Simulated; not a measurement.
# Interface layers in Ti/MgO/Ti, part 3 of 6

The clean Ti/MgO/Ti junction against two with a changed interface. Both electrodes are Ti hcp(0001); the barrier is MgO rock salt(111) (O and O faces). In the first transport cell, after relaxation, the nearest pair of electrode and barrier is Ti–O at 1.82 Å, along the normal, at the lower face and Ti–O at 1.81 Å, along the normal, at the upper one. Added layers are forced onto the same net, whatever their own spacing. All share a net of side 2.93 Å, which strains the lower electrode by +0.0 % and the barrier by -2.5 %, against typed lattice constants near PBE's. The first steps treat the bulk electrodes alone.

PBE DFT, plane waves, PAW files (the session's first sound run).

So far. Step 3 (Relaxing the interfaces, 15 atoms): The largest force component on a free atom ends at 0.025 eV/Å. At one or more of this run's solves the program warned of density in the dipole ramp over its bound, where dipole, forces and levels can be off.

### 4. T(E) of the junction, inserted clean, atomic planes in the barrier 7

This step: PBE DFT, plane waves, PAW files; ballistic transmission by layer matching between semi-infinite leads.

System of this step: Ti/MgO/Ti. The cell holds 29 atoms: 22 Ti, 4 O and 3 Mg. Cell: a = 2.930 Å, b = 2.930 Å, c = 71.569 Å, α = 90.0°, β = 90.0°, γ = 120.0°. Regions: left electrode, 11 atoms (11 Ti); barrier, 7 atoms (4 O and 3 Mg); right electrode, 11 atoms (11 Ti). Vacuum lies along c.

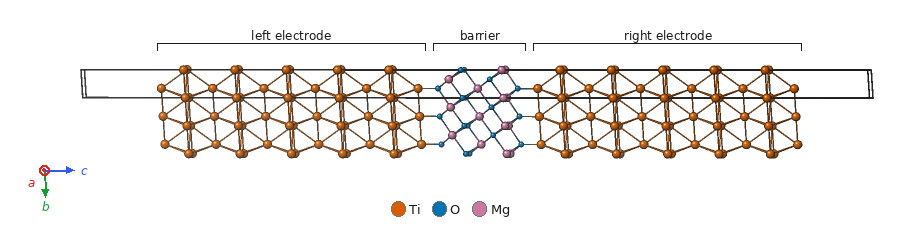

The cell of this step (titanium orange, oxygen blue, magnesium pink). 1×3×1 cells are drawn. Some periodic images of atoms are drawn too.

The relaxed core is set between ideal electrode layers (this cell holds 7 atomic planes between the electrodes; where that differs from the relaxed slab, whole periods were copied in or cut out without a new relaxation), which the solver continues as semi-infinite leads. A wide energy window on a coarse mesh (18×18) shows where the Fermi level lies against the barrier's bands; the projected density of states shows how far the metals' states reach in.

Contents of input.yaml:

```yaml
crystal:
  lattice:
    - [2.93, 0.0, 0.0]
    - [-1.465, 2.5374544331, 0.0]
    - [0.0, 0.0, 71.5692673854]
  atoms:
    - { symbol: Ti, position: [0.33333333, 0.66666667, 0.0978073446] }
    - { symbol: Ti, position: [0.0, 0.0, 0.1304114028] }
    - { symbol: Ti, position: [0.33333333, 0.66666667, 0.1630154609] }
    - { symbol: Ti, position: [0.0, 0.0, 0.195619519] }
    - { symbol: Ti, position: [0.33333333, 0.66666667, 0.2282235772] }
    - { symbol: Ti, position: [0.0, 0.0, 0.2608276353] }
    - { symbol: Ti, position: [0.33333333, 0.66666667, 0.2934316934] }
    - { symbol: Ti, position: [0.0, 0.0, 0.3260357516] }
    - { symbol: Ti, position: [0.33333333, 0.66666667, 0.3586398097] }
    - { symbol: Ti, position: [0.0, 0.0, 0.3912438678] }
    - { symbol: Ti, position: [0.33333333, 0.66666667, 0.4239357581] }
    - { symbol: O, position: [0.33333333, 0.66666667, 0.4493007747] }
    - { symbol: Mg, position: [0.66666667, 0.33333333, 0.4653705552] }
    - { symbol: O, position: [0.0, 0.0, 0.4827130861] }
    - { symbol: Mg, position: [0.33333333, 0.66666667, 0.5000151632] }
    - { symbol: O, position: [0.66666667, 0.33333333, 0.5173196679] }
    - { symbol: Mg, position: [0.0, 0.0, 0.5346615751] }
    - { symbol: O, position: [0.33333333, 0.66666667, 0.5507251838] }
    - { symbol: Ti, position: [0.33333333, 0.66666667, 0.5760796222] }
    - { symbol: Ti, position: [0.0, 0.0, 0.6087561322] }
    - { symbol: Ti, position: [0.33333333, 0.66666667, 0.6413601903] }
    - { symbol: Ti, position: [0.0, 0.0, 0.6739642484] }
    - { symbol: Ti, position: [0.33333333, 0.66666667, 0.7065683066] }
    - { symbol: Ti, position: [0.0, 0.0, 0.7391723647] }
    - { symbol: Ti, position: [0.33333333, 0.66666667, 0.7717764228] }
    - { symbol: Ti, position: [0.0, 0.0, 0.804380481] }
    - { symbol: Ti, position: [0.33333333, 0.66666667, 0.8369845391] }
    - { symbol: Ti, position: [0.0, 0.0, 0.8695885972] }
    - { symbol: Ti, position: [0.33333333, 0.66666667, 0.9021926554] }
kpoints:
  mp_grid: { grid: [12, 12, 1] }
scf:
  occupations: { method: fermi_dirac, width: 0.1 }
  max_iter: 150
hamiltonian:
  xc: pbe
output:
  transmission:
    kmesh: [18, 18]
    e_range: [-2, 3]
    de: 0.1
    leads: [[4, 6], [23, 25]]
  dos: { projected: true, e_range: [-6, 5], de: 0.05 }
  write_potential: true
  write_density: true
  volumetric_format: npy
```

On the command line:

```console
$ dft run input.yaml --threads 4 --pin off --max-ram 12288MiB --backend cpu --events-out ev --progress --plain --runs-dir out
```

Numbers of over 12 decimals in the logs are rounded to 6 here.

The log of the run:

```text
[...]
Crystal: 29 atoms, lattice volume = 532.099 Å³
Basis set: ecut = 420 eV, 10271 PW (Γ)
Bands: 191, of which v1, the nominal top of the filled ones, is band 159 counted from 1 (158 counted from 0)
Symmetry: 6 space group operations
[...]
k-points: 19 of 144 (time reversal used)
[...]
SCF iter   1: F=—  HF=-63042.546343 eV  |F-HF|=—  |Δ(HF+E_count)|=         —  Δρ=1.90e-2  dr2=2.26e2  ethr=1.77e-3  ⟨swp⟩=9.0  Hψ=15460  notcnv=0
[...]
SCF iter  10: F=-63042.175017 eV  HF=-63042.175017 eV  |F-HF|=2.40e-8  |Δ(HF+E_count)|=   4.49e-8  Δρ=1.70e-6  dr2=3.57e-8  ethr=3.14e-11  ⟨swp⟩=3.1  Hψ=7363  notcnv=0
SCF 1 converged in 10 iterations: F = -63042.175017 eV  dr2 = 3.57e-8
[...]
transmission: 199 of 1961 steps passed
transmission: 395 of 1961 steps passed
[...]
transmission: 1961 of 1961 steps passed
WARN: The output density's exchange-correlation potential varies sharply where the density is thin. Do not read a vacuum level from v_tot or v_xc, or from such a field of the output density. On a cell that repeats whose density bears no net charge and no dipole along the vacuum's axis use v_es (v_loc + v_h of the components); under efield.dipole_correction with no amplitude use v_es + v_field, which holds any externa [...]
SCF converged after 10 iterations
Free energy (F): -63042.175017 eV
[...]
Internal energy: -63041.222391 eV  (E = F + TS)
E sigma→0 (E₀):  -63041.698704 eV
Entropy (-TS):   -0.952627 eV (-32.849 meV/atom)
Fermi energy:    10.172208 eV
[...]
--- Band table (eV; the first three rows and the last of 19) ---
  k-point 0: bands = [... 155 lower, 10.7645, 10.7771, 10.7779, 10.8376, 10.8383, 10.8383, 10.8384, 10.8384, ... 28 higher]
  k-point 1: bands = [... 155 lower, 10.6148, 10.6467, 10.6468, 10.6589, 10.6590, 10.6938, 10.6943, 10.7415, ... 28 higher]
  k-point 2: bands = [... 155 lower, 10.2371, 10.2766, 10.2772, 10.3799, 10.3802, 10.4864, 10.4912, 10.5458, ... 28 higher]
  k-point 18: bands = [... 155 lower, 9.4911, 9.7329, 9.7355, 9.9396, 9.9437, 10.0092, 10.0100, 10.0350, ... 28 higher]
--- Transmission ---
  basis      : 61 plane waves across, 53 finite elements along
  points     : 37, standing for a mesh of 18 x 18
  energies   : 51 from -2.000000 to 3.000000 eV about the Fermi level, 0.100000 eV apart; the leads are filled to 0.000000 eV, and channels, transmission and decay are at 0.000000 eV
  crystal 0  : Ti2, at the sites [4, 6], period 4.6669 Å, over 25.67 Å; its Hamiltonian steps by up to 14.2 meV
    offset         : up to 0.0000 Å between an atom of the period and one for which it stands
    channels       : 5.925926e-1 a spin
    conductance    : none, the energies end too early or step too widely for 300 K: set another output.transmission.e_range or a lower de, or, where they end at an eighth of basis.ecutwfc, a higher one
    slowest decay  : 0.0308 /Å at (0.2222, 0.2222)
[...]
channels       : 5.925926e-1 a spin
[...]
slowest decay  : 0.0304 /Å at (0.2222, 0.2222)
  junction   : crystal 0 to crystal 1, 19.14 to 51.04 Å
    transmission   : 8.752598e-5 a spin
[...]
```

It took 2.9 min on 4 threads of Arm Neoverse V2, shared host; peak memory 3.4 GiB.

In the SCF lines HF is the Harris–Foulkes energy and dr2 the Hartree energy of the density residual, in eV; the loop may stop once dr2 is under the threshold and the program's other checks hold. Hψ counts applications of the Hamiltonian.

This step gave:

| Quantity | Value |
| --- | --- |
| free energy | -63042.1750 eV |
| Fermi energy | 10.17 eV |
| level to which the leads are filled | 0 eV from the Fermi level |
| transmission at the Fermi level (a spin, zone mean) | 8.75e-5 |
| channels of the lower lead | 0.5926 |
| channels of the upper lead | 0.5926 |
| potential step in the lower lead | 14.2 meV |
| potential step in the upper lead | 14.2 meV |

One spin. The transmission, zone mean by energy, zero at the Fermi level:

```
energy (eV)  transmission, zone mean
     -2.000                   2.6e-4
     -1.500                   6.7e-6
     -1.000                   1.4e-5
     -0.500                   5.8e-5
      0.000                   8.8e-5
      0.500                   2.0e-4
      1.000                   1.7e-4
      1.200                  0.00645
      1.500                   2.5e-5
      2.000                   1.1e-5
      2.100                   6.6e-4
      2.500                   8.4e-6
      3.000                   2.9e-5
```

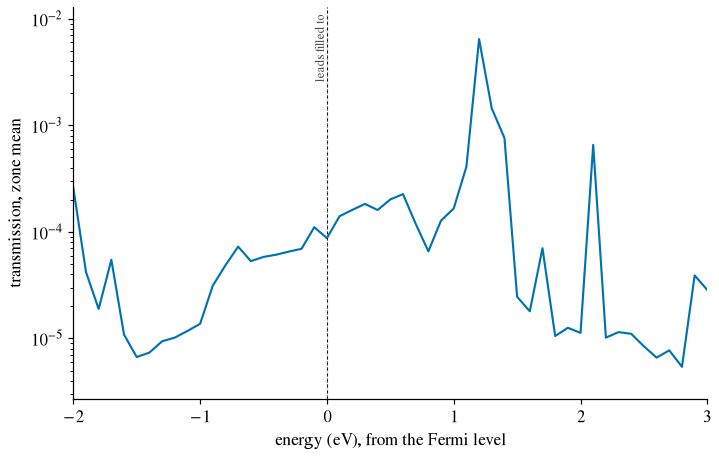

Transmission, zone mean against energy.

One spin. Open channels, zone mean against energy, zero at the Fermi level:

```
energy (eV)  lower lead  upper lead
      -2.00       0.741       0.741
      -1.70       0.694       0.694
      -1.40       0.590       0.590
      -1.10       0.855       0.855
      -0.80        1.47        1.47
      -0.50        1.04        1.04
      -0.20       0.494       0.488
       0.00       0.593       0.593
       0.10       0.833       0.833
       0.40        1.30        1.30
       0.60        1.35        1.35
       0.90        1.19        1.19
       1.20        1.22        1.22
       1.50        1.08        1.08
       1.80        1.10        1.10
       2.10        1.15        1.15
       2.40        1.10        1.10
       2.70        1.30        1.30
       3.00        1.73        1.73
```

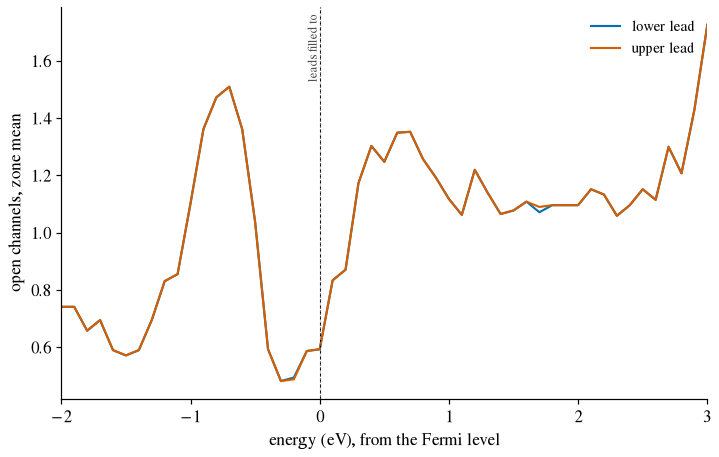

Open channels, zone mean against energy.

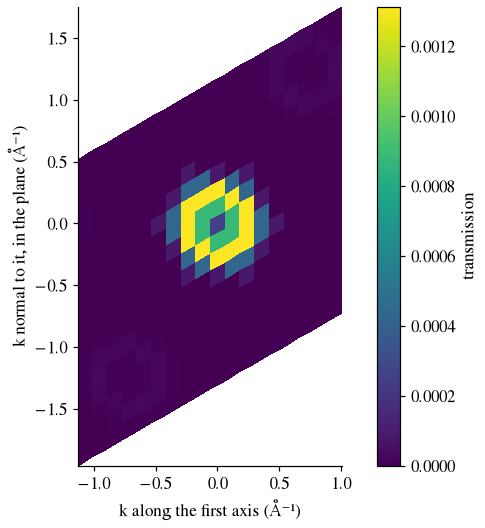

Transmission over k1 and k2. At 0.0000 eV from the Fermi level.

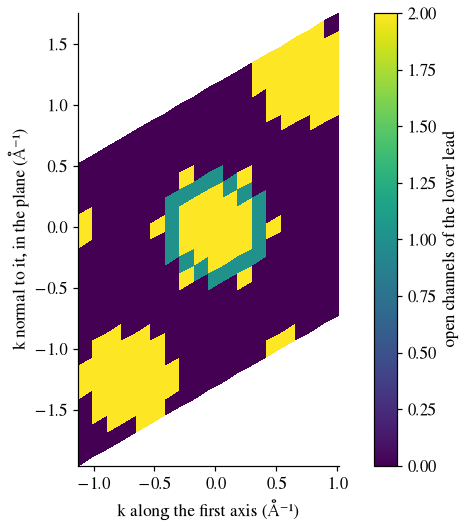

Open channels of the lower lead over k1 and k2. At 0.0000 eV from the Fermi level.

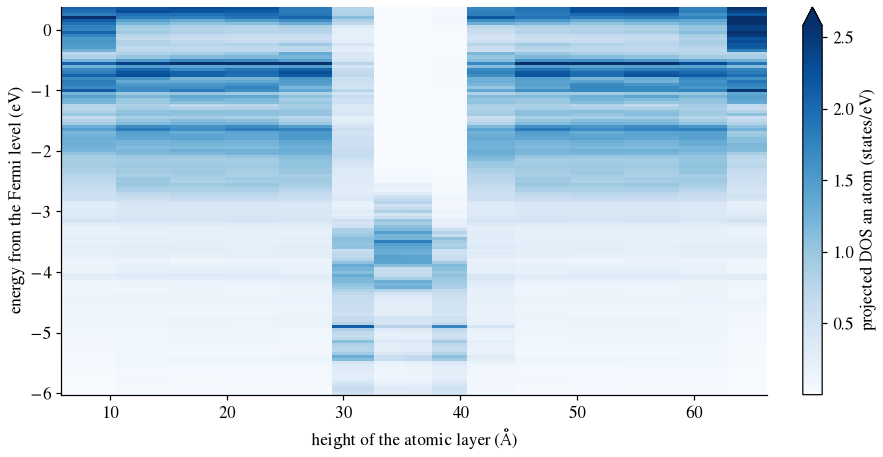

Projected DOS an atom over height of the atomic layer and energy from the Fermi level. Layers: Ti Ti Ti Ti Ti Ti Ti Ti Ti Ti Ti O Mg O Mg O Mg O Ti Ti Ti Ti Ti Ti Ti Ti Ti Ti Ti; projections on atoms miss part of the total, and the computed bands can run out at the top of the range; a column is the mean of 2 neighbouring layers, the last of those left over.

At the Fermi level the transmission is 8.8e-5, as a zone mean for one spin on this coarse mesh. At the Fermi level the layers of this cell's barrier hold from 0.0012 to 0.034 states an eV and atom. In the worse lead the potential repeats within 14 meV, which the program lets pass.

### 5. Conductance, inserted clean, atomic planes in the barrier 7

The conductance needs T(E) within ten thermal energies of the Fermi level, on steps under 1.5 kT, and a finer mesh (36×36), since the current can rest on few wavevectors.

Changes to input.yaml since step 4:

```diff
@@ -44,9 +44,5 @@
   transmission:
-    kmesh: [18, 18]
-    e_range: [-2, 3]
-    de: 0.1
+    kmesh: [36, 36]
+    e_range: [-0.26, 0.27]
+    de: 0.0375
     leads: [[4, 6], [23, 25]]
-  dos: { projected: true, e_range: [-6, 5], de: 0.05 }
-  write_potential: true
-  write_density: true
-  volumetric_format: npy
```

The log of the run:

```text
[...]
Crystal: 29 atoms, lattice volume = 532.099 Å³
Basis set: ecut = 420 eV, 10271 PW (Γ)
Bands: 191, of which v1, the nominal top of the filled ones, is band 159 counted from 1 (158 counted from 0)
Symmetry: 6 space group operations
[...]
k-points: 19 of 144 (time reversal used)
[...]
SCF iter   1: F=—  HF=-63042.546343 eV  |F-HF|=—  |Δ(HF+E_count)|=         —  Δρ=1.90e-2  dr2=2.26e2  ethr=1.77e-3  ⟨swp⟩=9.0  Hψ=15460  notcnv=0
[...]
SCF iter  10: F=-63042.175017 eV  HF=-63042.175017 eV  |F-HF|=2.40e-8  |Δ(HF+E_count)|=   4.49e-8  Δρ=1.70e-6  dr2=3.57e-8  ethr=3.14e-11  ⟨swp⟩=3.1  Hψ=7363  notcnv=0
SCF 1 converged in 10 iterations: F = -63042.175017 eV  dr2 = 3.57e-8
[...]
transmission: 668 of 6604 steps passed
transmission: 1328 of 6604 steps passed
[...]
transmission: 6604 of 6604 steps passed
SCF converged after 10 iterations
Free energy (F): -63042.175017 eV
[...]
Internal energy: -63041.222391 eV  (E = F + TS)
E sigma→0 (E₀):  -63041.698704 eV
Entropy (-TS):   -0.952627 eV (-32.849 meV/atom)
Fermi energy:    10.172208 eV
[...]
--- Band table (eV; the first three rows and the last of 19) ---
  k-point 0: bands = [... 155 lower, 10.7645, 10.7771, 10.7779, 10.8376, 10.8383, 10.8383, 10.8384, 10.8384, ... 28 higher]
  k-point 1: bands = [... 155 lower, 10.6148, 10.6467, 10.6468, 10.6589, 10.6590, 10.6938, 10.6943, 10.7415, ... 28 higher]
  k-point 2: bands = [... 155 lower, 10.2371, 10.2766, 10.2772, 10.3799, 10.3802, 10.4864, 10.4912, 10.5458, ... 28 higher]
  k-point 18: bands = [... 155 lower, 9.4911, 9.7329, 9.7355, 9.9396, 9.9437, 10.0092, 10.0100, 10.0350, ... 28 higher]
--- Transmission ---
  basis      : 61 plane waves across, 52 finite elements along
  points     : 127, standing for a mesh of 36 x 36
  filling    : by the input's occupations and mesh, since the crystals that have channels conduct as metals do. If one of these is a semiconductor, that mesh has misplaced its level
[...]
filled         : 35.4 meV under the level at which it is neutral
    channels       : 6.666667e-1 a spin
    conductance    : 6.8018e14 S/m² at 300 K; may be off by some 0.2 % by where its bands' edges are placed, 5.0 % from the k-mesh, 4.2 % from the distance to neutral
    slowest decay  : 0.0248 /Å at (0.2222, 0.2222)
[...]
filled         : 35.3 meV under the level at which it is neutral
    channels       : 6.666667e-1 a spin
[...]
slowest decay  : 0.0243 /Å at (0.2222, 0.2222)
  junction   : crystal 0 to crystal 1, 19.14 to 51.04 Å
    transmission   : 1.266881e-4 a spin
    conductance    : 1.2453e11 S/m² at 300 K (1.0803e11 on every other point, 1.2502e11 on every other energy)
    error estimate : 0.4 % from the energy spacing and 40.5 % from band edges of the leads and from resonances (wavevectors taken as independent; lower de), 13.6 % from the k-mesh, 24.9 % from the steps of its leads' Hamiltonians or their offsets (lay more layers), 8.3 % from the distance to neutral
    resistance     : 8.0288e0 Ω µm² beyond half of each lead's own
```

It took 3.7 min on 4 threads; peak memory 2.9 GiB; 13 min of CPU time.

Numbers from this step:

```yaml
transmission_at_the_fermi_level_a_spin_zone_mean: 1.27e-4
channels_of_the_lower_lead: 0.6667
channels_of_the_upper_lead: 0.6667
ballistic_conductance_of_the_lower_lead: 6.80e14 S/m²
ballistic_conductance_of_the_upper_lead: 6.81e14 S/m²
junction_conductance: 1.25e11 S/m²
error_estimates_by_source_in_the_log_s_order: 0.4, 40.5, 13.6, 24.9, 8.3 %
resistance_area_product_beyond_the_leads: 8.029 Ω um²
```

One spin. The transmission, zone mean by energy, zero at the Fermi level:

```
energy (eV)  transmission, zone mean
     -0.260                   7.2e-5
     -0.223                   7.4e-5
     -0.185                   7.9e-5
     -0.147                   8.9e-5
     -0.110                   9.5e-5
     -0.072                   9.8e-5
     -0.035                   1.0e-4
      0.003                   1.3e-4
      0.040                   1.3e-4
      0.077                   1.3e-4
      0.115                   1.4e-4
      0.152                   1.9e-4
      0.190                   1.7e-4
      0.228                   1.5e-4
      0.265                   4.6e-4
```

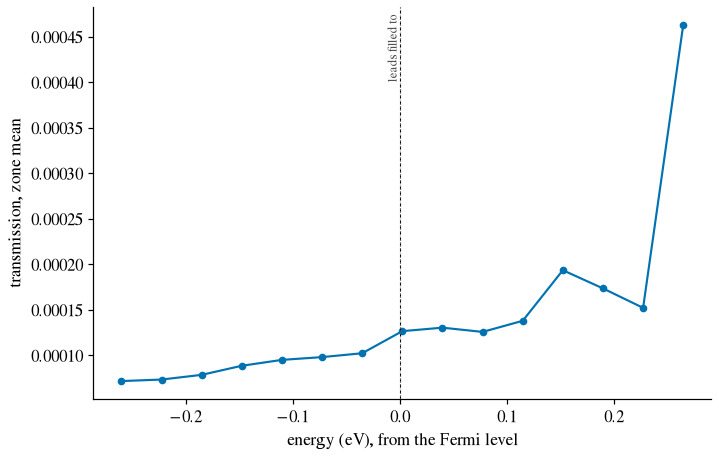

Transmission, zone mean, plotted against energy.

One spin. Table of open channels, zone mean, lower lead = upper lead by energy, zero at the Fermi level:

```
energy (eV)  open channels, zone mean, lower lead = upper lead
     -0.260                                              0.486
     -0.223                                              0.514
     -0.185                                              0.573
     -0.147                                              0.605
     -0.110                                              0.573
     -0.072                                              0.596
     -0.035                                              0.637
      0.003                                              0.667
      0.040                                              0.681
      0.077                                              0.699
      0.115                                              0.755
      0.152                                              0.843
      0.190                                              0.940
      0.228                                              0.991
      0.265                                               1.05
```

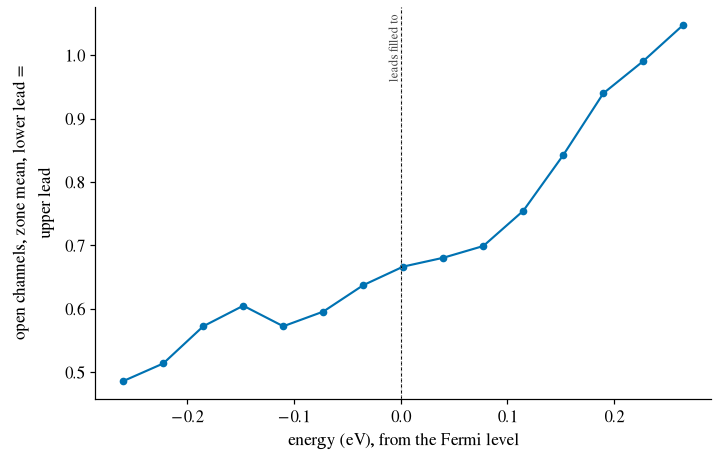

Open channels, zone mean, lower lead = upper lead, plotted against energy.

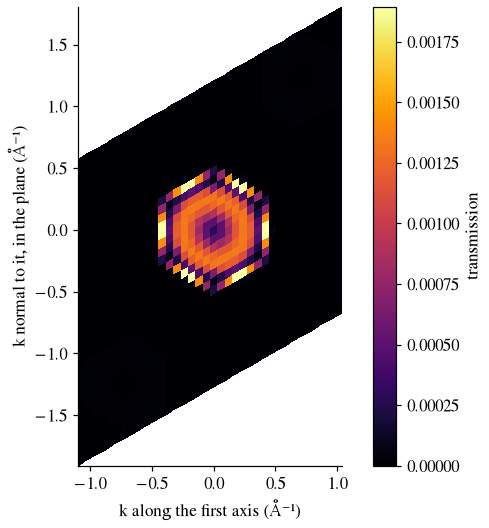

Transmission over k1 and k2. At 0.0025 eV from the Fermi level.

G = 1.2e11 S/m² (1/G = 8.03 Ω µm²). Apart from band edges and resonances, the largest error estimate is 25 %, from the leads' potential steps. For edges and narrow resonances that could lie between the energies solved the program puts 40 %, while dropping every other energy moves G by 0.4 %. In the worse lead the potential repeats within 14 meV, which the program lets pass, though it still puts 25 % of error on the junction's conductance through them. By hand, Landauer's formula with T at one energy: G = (e²/h) ΣT / A = 3.874e-5 S × 2.5e-4 / 7.435 Å² = 1.3e11 S/m², with T summed over both spins. The printed value averages T over the Fermi window and is 0.94 times this.

(Part 3 of 6 ends here.)

[Logs are printed without paths, hosts, clocks, repeated set-up lines and the standing remarks that a program may print on its own settings, such as how far it seeks lower states.]

[Hosts, paths, dates, database ids (printed as entryN), source tags and the programs' standing remarks are cut or masked in the printed files.]
